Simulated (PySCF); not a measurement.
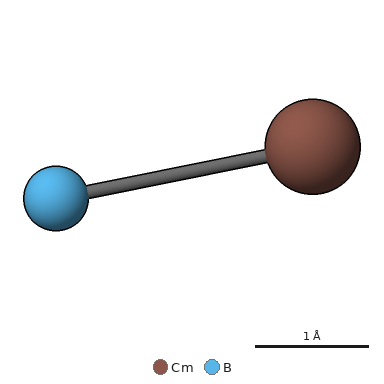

A diatomic species, drawn at its PBE0/ANO-RCC-VDZP (UKS) bond length. Charge 0, multiplicity 10. Singly occupied orbitals: π↑↑↑↑ δ↑↑ φ↑↑ σ↑. Program: PySCF 2.14.0; spin-free X2C-1e, Gaussian nucleus.

Give the equilibrium distance, the harmonic wavenumber and the dissociation energy to ground-configuration atoms with PBE0/ANO-RCC-VDZP (UKS); SCS-MP2/ANO-RCC-VDZP (ROHF).

The species is CmB.

| level | r_e (Å) | ω_e (cm⁻¹) | D_e (eV) |
| --- | --- | --- | --- |
| PBE0/ANO-RCC-VDZP (UKS) | 2.335 | 491 | 2.29 |
| SCS-MP2/ANO-RCC-VDZP (ROHF) | 2.396 | 494 | 1.60 |

The determinant isn't a pure spin state (⟨S²⟩ up to 25.32).
